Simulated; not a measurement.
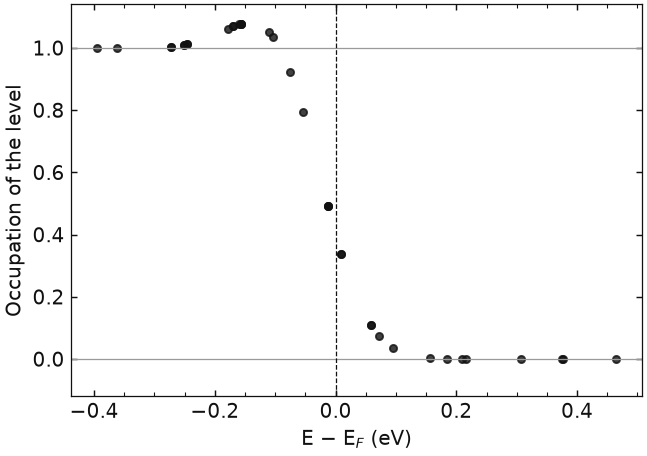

Occupations of the one-electron levels of the k mesh against their energy, from a run on KZr3, space group Fm-3m, 4 atoms in the cell, with the program.

Q: Name the smearing function and its width.

A: cold (Marzari-Vanderbilt) smearing with a width of 0.1 eV. The occupations overshoot 1 below the Fermi level (up to 1.08) but never turn negative, and they are not symmetric about it.

Timing: the run behind this (4 atoms in its input) needed 5.3 s of wall time on one thread of AMD EPYC 9R45 (Zen 5). The host was shared, and the program was a development build.
